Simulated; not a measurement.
# Neighbours in K₃As, shell by shell

K₃As (space group Pm3̄m, No. 221); a = 6.432 Å. The picture shows the structure after relaxing cell and atoms with PBEsol.

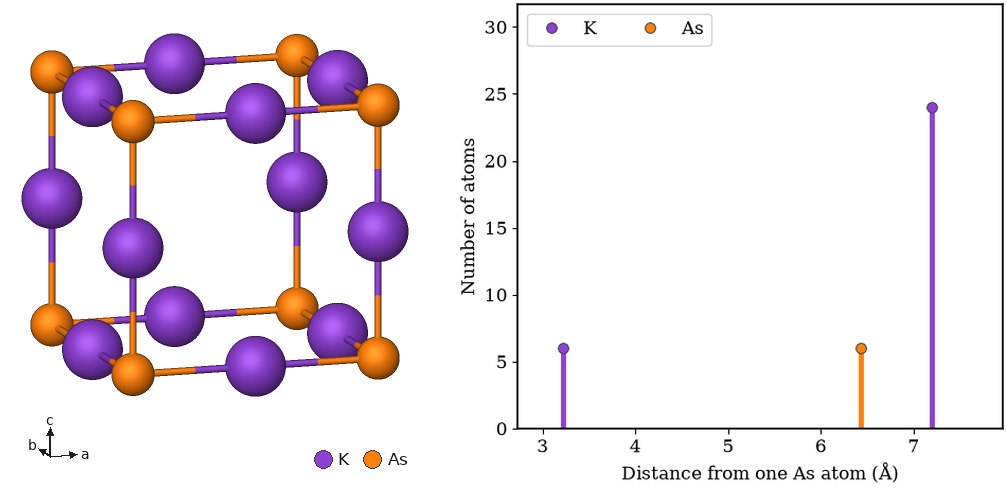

Counting outward from one As, the atoms come in shells: 6 K at 3.22 Å, 6 As at 6.43 Å and 24 K at 7.19 Å. A pair distribution function has its peaks at these distances, each broadened by the atoms' motion. The nearest other As atoms lie 6.43 Å away, 2.00 times as far as the first shell.

| distance (Å) | element | atoms |
| --- | --- | --- |
| 3.216 | K | 6 |
| 6.432 | As | 6 |
| 7.191 | K | 24 |

This arrangement was built for the calculation; it isn't taken from a measured crystal.

Cost of the run (cell relaxation, PBEsol, K3As, 4 atoms, k-mesh 6×6×6, cutoff 420 eV): 1.6 s of wall time on 4 threads of AMD EPYC 9R45 (Zen 5), shared host.
